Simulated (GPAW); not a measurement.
# Core-hole calculation of the Zr L₃ edge in Zr2Fe (I4/mcm)

What does one-electron theory with a core hole give for the Zr L₃ edge of Zr2Fe (I4/mcm)?

Calculated with GPAW 26.7.0; X-ray absorption from dipole matrix elements to empty bands, plane-wave PAW LDA.

**1. Starting point**

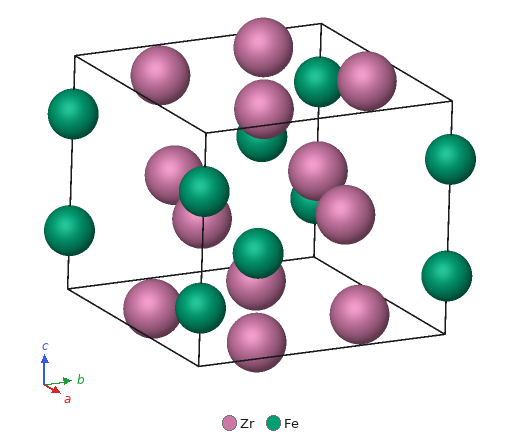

The starting structure, seen slightly off an axis (zirconium pink, iron teal). This picture shows the conventional cell, with its axes. Some periodic images of atoms are drawn too.

**2. The field without a hole**

A plain self-consistent run shows whether there is a gap and which moments survive; both decide the set-up of the core-hole run.

File scf.py:

```python
import numpy as np
from ase import Atoms
from ase.parallel import parprint, paropen
from gpaw import GPAW, PW, FermiDirac, Mixer, MixerDif, setup_paths
from gpaw.test import gen
setup_paths.insert(0, '.')
gen('Zr', name='nch2p', xcname='LDA', corehole=(2, 1, 0), write_xml=True)
from gpaw.mpi import world
world.barrier()

atoms = Atoms('Zr4Fe2',
    cell=[[-3.1925, 3.1925, 2.798],
     [3.1925, -3.1925, 2.798],
     [3.1925, 3.1925, -2.798]],
    scaled_positions=[[0.8272, 0.6728, 0.5],
     [0.3272, 0.8272, 0.1544],
     [0.1728, 0.3272, 0.5],
     [0.6728, 0.1728, 0.8456],
     [0.75, 0.75, 0],
     [0.25, 0.25, 0]],
    magmoms=[0.0, 0.0, 0.0, 0.0, 4.0, 4.0],
    pbc=True)
atoms.calc = calc = GPAW(legacy_gpaw=True, mode=PW(430, force_complex_dtype=True), xc='LDA', setups={0: 'nch2p'},
    kpts={'size': (4, 4, 4), 'gamma': True}, occupations=FermiDirac(0.05),
    charge=0, mixer=MixerDif(0.05, 8, 50), maxiter=150,
    convergence={'density': 0.0001, 'eigenstates': 1e-6}, txt='scf.txt')
energy = atoms.get_potential_energy() + calc.get_reference_energy()
ef = calc.get_fermi_level()
out = dict(energy=energy, fermi=ef, forces=atoms.get_forces().tolist(), magmoms=atoms.get_magnetic_moments().tolist())
parprint(f'all-electron energy {energy:.4f} eV, Fermi level {ef:.4f} eV')
ev = np.array([[calc.get_eigenvalues(k, s) for k in range(len(calc.get_ibz_k_points()))] for s in range(calc.get_number_of_spins())])
out['homo'], out['lumo'], out['counts'] = ev[ev < ef].max(), ev[ev > ef].min(), sorted(set((ev < ef).sum((0, 2)).tolist()))
out['filled'] = (ev[:, 0] < ef).sum(1).tolist()
import json
with paropen('out.json', 'w') as f:
    json.dump(out, f)
```

Command:

```
$ OMP_NUM_THREADS=1 mpirun -n 4 gpaw python scf.py
```

Numbers of over 12 decimals in the logs are rounded to 6 here.

What it wrote:

```text
Input parameters:
  convergence: {density: 0.0001,
                eigenstates: 1e-06}
  kpts: {gamma: True,
         size: (4, 4, 4)}
  maxiter: 150
  mixer: {backend: pulay,
          beta: 0.05,
          method: difference,
          nmaxold: 8,
          weight: 50}
  mode: {ecut: 430.0,
         force_complex_dtype: True,
         name: pw}
  occupations: {fixmagmom: False,
                name: fermi-dirac,
                width: 0.05}
  setups: {0: nch2p}

Initialize ...

[... PAW data sets ...]

Reference energy: -460262.129523  # eV

Spin-polarized calculation.
Initial magnetic moment: 8.000000

[... convergence settings ...]
Symmetries present (total): 2
  [... symmetry matrices ...]

64 k-points: 4 x 4 x 4 Monkhorst-Pack grid + [1/8,1/8,1/8]
24 k-points in the irreducible part of the Brillouin zone
       k-points in crystal coordinates                weights
   0:     0.00000000    0.00000000    0.00000000          1/64
   1:     0.00000000    0.00000000    0.25000000          2/64
   2:     0.00000000    0.00000000    0.50000000          1/64
   3:     0.25000000   -0.25000000   -0.25000000          2/64
   4:     0.25000000   -0.25000000    0.00000000          2/64
   5:     0.25000000   -0.25000000    0.25000000          2/64
   6:     0.25000000   -0.25000000    0.50000000          2/64
   7:     0.25000000    0.00000000   -0.25000000          4/64
   8:     0.25000000    0.00000000    0.00000000          4/64
   9:     0.25000000    0.00000000    0.25000000          4/64
          ...
  23:     0.50000000    0.50000000    0.50000000          1/64

Wave functions: Plane wave expansion
  Cutoff energy: 430.000 eV
  Number of coefficients (min, max): 2273, 2334
  Pulay-stress correction: 0.000000 eV/Ang^3 (de/decut=0.000000)
  Using FFTW library
  Wavefunction extrapolation:
    Improved wavefunction reuse through dual PAW basis

Occupation numbers: Fermi-Dirac:
  width: 0.0500  # eV

Eigensolver
   Davidson(niter=2)

Densities:
  Coarse grid: 27*27*27 grid
  Fine grid: 54*54*54 grid
  Total Charge: 0.000000

Density mixing:
  Method: difference
  Backend: pulay
  Linear mixing parameter: 0.05
  old densities: 8
  Width of damping distribution: 1.1
  Damping of long wavelength oscillations: 50

[... Hamiltonian set-up ...]
Number of atoms: 6
Number of atomic orbitals: 70
Number of bands in calculation: 48
Number of valence electrons: 64
Bands to converge: occupied

... initialized

Initializing position-dependent things.

Density initialized from atomic densities
Creating initial wave functions:
  48 bands from LCAO basis set

        Fe
            Zr

            Zrr
        Fe
              Zr

Atomic positions and initial magnetic moments

Positions:
   0 Zr     1.103328    2.089172    2.798000    ( 0.0000,  0.0000,  0.0000)
   1 Zr     2.089172   -1.103328    2.798000    ( 0.0000,  0.0000,  0.0000)
   2 Zr     2.089172    1.103328    0.000000    ( 0.0000,  0.0000,  0.0000)
   3 Zr     1.103328    4.295828   -0.000000    ( 0.0000,  0.0000,  0.0000)
   4 Fe    -0.000000    0.000000    4.197000    ( 0.0000,  0.0000,  4.0000)
   5 Fe     0.000000    0.000000    1.399000    ( 0.0000,  0.0000,  4.0000)

Unit cell:
           periodic     x           y           z      points  spacing
  1. axis:    yes   -3.192500    3.192500    2.798000    27     0.1559
  2. axis:    yes    3.192500   -3.192500    2.798000    27     0.1559
  3. axis:    yes    3.192500    3.192500   -2.798000    27     0.1672

  Lengths:   5.311583   5.311583   5.311583
  Angles:  106.110461 106.110461 116.424610

Effective grid spacing dv^(1/3) = 0.1796

iter:   1   -53.896868                   +8.0230
iter:   2   -54.421509   -0.59  -1.20    +4.0065
iter:   3   -54.563142   -1.21  -1.30    +1.1279
iter:   4   -54.320224   -0.94  -1.36    +0.7157
iter:   5   -54.107586   -1.23  -1.52    +0.9228
iter:   6   -53.679207   -2.03  -1.56    +0.7683
iter:   7   -55.603470   -1.29  -1.81    +0.6706
iter:   8   -53.883804   -1.96  -1.26    +0.6828
iter:   9   -53.767745   -2.38  -1.79    +0.6830
iter:  10   -53.728800   -2.28  -2.00    +0.6937
iter:  11   -53.710982   -2.64  -2.19    +0.6446
iter:  12   -53.708360c  -3.61  -2.65    +0.6531
iter:  13   -53.709999c  -4.04  -2.75    +0.5820
iter:  14   -53.717767c  -3.71  -2.99    +0.4635
iter:  15   -53.730495c  -3.07  -2.78    +0.2066
iter:  16   -53.731809c  -3.57  -2.65    +0.1666
iter:  17   -53.736415c  -2.84  -2.71    +0.0084
iter:  18   -53.736050c  -4.06  -2.57    +0.0369
[...]
iter:  26   -53.733082c  -4.09  -3.29    +0.0041
iter:  27   -53.732510c  -4.15  -3.27    +0.0022
iter:  28   -53.732488c  -5.14  -3.41    +0.0004
iter:  29   -53.732503c  -5.79  -4.05c   -0.0002
iter:  30   -53.732478c  -6.20c -4.14c   +0.0000

Converged after 30 iterations.

Dipole moment: (-0.000000, 0.000000, 0.000000) |e|*Ang

Total magnetic moment: (0.000000, 0.000000, 0.000017)
Local magnetic moments:
   0 Zr ( 0.000000,  0.000000, -0.000022)
   1 Zr ( 0.000000,  0.000000, -0.000022)
   2 Zr ( 0.000000,  0.000000, -0.000022)
   3 Zr ( 0.000000,  0.000000, -0.000022)
   4 Fe ( 0.000000,  0.000000,  0.000142)
   5 Fe ( 0.000000,  0.000000,  0.000142)

Energy contributions relative to reference atoms: (reference = -460262.129523)

Kinetic:         +5.124058
Potential:       -9.038161
External:        +0.000000
XC:             -51.176740
Entropy (-ST):   -0.053555
Local:           +1.385142
SIC:             +0.000000
--------------------------
Free energy:    -53.759255
Extrapolated:   -53.732478

Spin contamination: 0.000221 electrons
Showing only first 2 kpts
                      Up                     Down
 Kpt  Band  Eigenvalues  Occupancy  Eigenvalues  Occupancy
  0    30      9.20365    0.32512      9.20373    0.32475
  0    31      9.84274    0.00000      9.84275    0.00000
  0    32      9.84277    0.00000      9.84278    0.00000
  0    33      9.88464    0.00000      9.88464    0.00000

  1    30      9.04818    0.91521      9.04818    0.91522
  1    31      9.35072    0.02480      9.35073    0.02479
  1    32      9.42058    0.00625      9.42063    0.00624
  1    33      9.53519    0.00064      9.53518    0.00064

Fermi level: 9.16713

No gap
No difference between direct/indirect transitions

Forces in eV/Ang:
  0 Zr    0.38394   -0.38469    0.00000
  1 Zr   -0.38488   -0.38383    0.00000
  2 Zr   -0.38394    0.38469    0.00000
  3 Zr    0.38488    0.38383    0.00000
  4 Fe    0.00000   -0.00000   -0.00049
  5 Fe    0.00000   -0.00000    0.00049
Scalar-relativistic atomic LDA calculation for Zr (Zirconium, Z=40)
Core hole in 2p state (2p occupation: 6.0)
750 radial gridpoints.
|------------------------------------------------|
|------------------------------------------------|
[... the atom generator's iteration count ...]

Energy contributions:
-------------------------
Kinetic:    +3692.184684
XC:          -109.895672
Potential:  -7175.878938
-------------------------
Total:      -3593.589926

state      eigenvalue         ekin         rmax
-----------------------------------------------
1s^2.0 :  -653.661707   829.420089        0.024
2s^2.0 :   -90.610504   166.395580        0.137
2p^6.0 :   -80.908895   160.899875        0.109
3s^2.0 :   -14.826304    42.796876        0.409
3p^6.0 :   -11.658983    39.519476        0.402
3d^10.0:    -6.429220    34.321747        0.347
4s^2.0 :    -2.002506     9.091316        1.075
4p^6.0 :    -1.194731     7.176022        1.177
4d^2.0 :    -0.137296     2.906499        1.609
5s^2.0 :    -0.168580     1.087128        3.117
5p^0.0 :    -0.056877     0.560356        4.132
-----------------------------------------------
(units: Bohr and Hartree)

Generating PAW setup
Kinetic energy of the core from tauc = 3686.888234
Cutoffs:
rc(s)=2.500
rc(p)=2.520
rc(d)=2.350
rc(vbar)=2.400
rc(comp)=2.370
rc(nct)=2.520

Kinetic energy of the core states: 3622.958664
Charge: 0.0
Core electrons: 28.0
Valence electrons: 12.0
Pseudo-core charge: 0.001348
Shape function alpha=1.780
Pseudo-electron charge 7.301481
state    eigenvalue         norm
--------------------------------
4s(2) :    -2.002506     0.557300
5s(2) :    -0.168580     0.971584
4p(6) :    -1.194731     0.435762
5p(0) :    -0.056877     0.975807
4d(2) :    -0.137296     0.813898
*d    :     0.862704
--------------------------------

Diagonalizing with gridspacing h=0.050

state   all-electron     PAW
-------------------------------
4s:      -2.002506    -2.003001
4p:      -1.194731    -1.195441
4d:      -0.137296    -0.137746
*f:                    0.063130
-------------------------------
all-electron energy -460315.8620 eV, Fermi level 9.1671 eV
```

Elapsed: 47 s, on 4 MPI ranks of Intel Xeon 6975P-C (Granite Rapids), shared host; peak memory 0.38 GiB.

The mesh shows no gap, so the system is treated as a metal and the core electron is put at the Fermi level (neutral cell).

**3. Supercell without a hole, the energy reference**

The photon energy needs a difference of total energies, so the cell and mesh of the coming hole run are first run without a hole.

Changes to scf.py since step 2:

```diff
@@ -10,16 +10,22 @@
 
-atoms = Atoms('Zr4Fe2',
-    cell=[[-3.1925, 3.1925, 2.798],
-     [3.1925, -3.1925, 2.798],
-     [3.1925, 3.1925, -2.798]],
-    scaled_positions=[[0.8272, 0.6728, 0.5],
-     [0.3272, 0.8272, 0.1544],
-     [0.1728, 0.3272, 0.5],
-     [0.6728, 0.1728, 0.8456],
-     [0.75, 0.75, 0],
-     [0.25, 0.25, 0]],
-    magmoms=[0.0, 0.0, 0.0, 0.0, 4.0, 4.0],
+atoms = Atoms('Zr8Fe4',
+    cell=[[0, 0, -5.596],
+     [0, 6.385, 0],
+     [6.385, 0, 0]],
+    scaled_positions=[[0.5, 0.3272, 0.1728],
+     [0, 0.8272, 0.6728],
+     [0.5, 0.8272, 0.3272],
+     [0, 0.3272, 0.8272],
+     [0, 0.1728, 0.3272],
+     [0.5, 0.6728, 0.8272],
+     [0, 0.6728, 0.1728],
+     [0.5, 0.1728, 0.6728],
+     [0.25, 0, 0],
+     [0.75, 0.5, 0.5],
+     [0.75, 0, 0],
+     [0.25, 0.5, 0.5]],
+    magmoms=[0.0, 0.0, 0.0, 0.0, 0.0, 0.0, 0.0, 0.0, 4.0, 4.0, 4.0, 4.0],
     pbc=True)
 atoms.calc = calc = GPAW(legacy_gpaw=True, mode=PW(430, force_complex_dtype=True), xc='LDA', setups={0: 'nch2p'},
-    kpts={'size': (4, 4, 4), 'gamma': True}, occupations=FermiDirac(0.05),
+    kpts={'size': (3, 3, 3), 'gamma': True}, occupations=FermiDirac(0.1),
     charge=0, mixer=MixerDif(0.05, 8, 50), maxiter=150,
```

What it wrote:

```text
Input parameters:
  convergence: {density: 0.0001,
                eigenstates: 1e-06}
  kpts: {gamma: True,
         size: (3, 3, 3)}
  maxiter: 150
  mixer: {backend: pulay,
          beta: 0.05,
          method: difference,
          nmaxold: 8,
          weight: 50}
  mode: {ecut: 430.0,
         force_complex_dtype: True,
         name: pw}
  occupations: {fixmagmom: False,
                name: fermi-dirac,
[...]
5s(2) :    -0.168580     0.971584
4p(6) :    -1.194731     0.435762
5p(0) :    -0.056877     0.975807
4d(2) :    -0.137296     0.813898
*d    :     0.862704
--------------------------------

Diagonalizing with gridspacing h=0.050

state   all-electron     PAW
-------------------------------
4s:      -2.002506    -2.003001
4p:      -1.194731    -1.195441
4d:      -0.137296    -0.137746
*f:                    0.063130
-------------------------------
all-electron energy -920631.6582 eV, Fermi level 9.1441 eV
[key lines of the parts left out:]
Converged after 34 iterations.
Dipole moment: (-0.000000, 0.000000, 0.000000) |e|*Ang
Free energy:   -107.681821
Fermi level: 9.14412
```

Run time: 78 s. Hardware: 4 MPI ranks; peak memory 0.37 GiB; 5.2 min of CPU time.

Reference energy: -920631.658 eV with the cores included.

(Continued in part 2 of 3.)

[Banner, clock and machine lines of the logs are left out without a mark of their own.]

[Logs are printed without paths, hosts, clocks, repeated set-up lines and the standing remarks that a program may print on its own settings, such as how far it seeks lower states.]

[Hosts, paths, dates, database ids (printed as entryN), source tags and the programs' standing remarks are cut or masked in the printed files.]

[Lists of maxima count a maximum above −3 eV only where it reaches 4 % of the highest in the window and stands out from its surroundings by 2 % of it (1.5 % where it reaches 55 %); shoulders and weaker maxima are passed over, and of the rest the first, up to two pre-edge ones and the few strongest are named.]
